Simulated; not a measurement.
# States layer by layer in La/Ir(100)

The density of states of La/Ir(100), projected onto the atoms of each layer (PBE, 6 × 6 k-points in the plane). Symbols along the top name the layers, the dashed line is the Fermi level. The brightest or darkest 1 % of values share one colour.

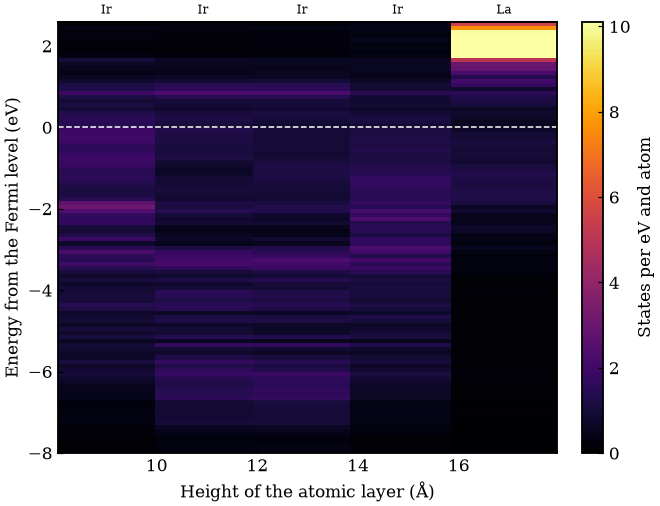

Within 1 eV of the Fermi level the Ir layer at 9.0 Å has the most states, 1.57 per eV and atom, and the La layer at 16.9 Å (one atom a cell, where full layers have four) the fewest, 0.95. There is one La atom to 29.5 Å² of surface. La sits on the upper face alone, in hollows; whether it would rather sit elsewhere isn't told here. The lower face is bare. Only some of the empty bands were computed, so the map stops below the last of them and may lack states near its top. Spin–orbit coupling is left out.

Run time: 16 min on 4 threads of Arm Neoverse N1, shared host (relaxation of atoms and DOS, PBE, LaIr16, 17 atoms, k-mesh 6×6×1, cutoff 420 eV).
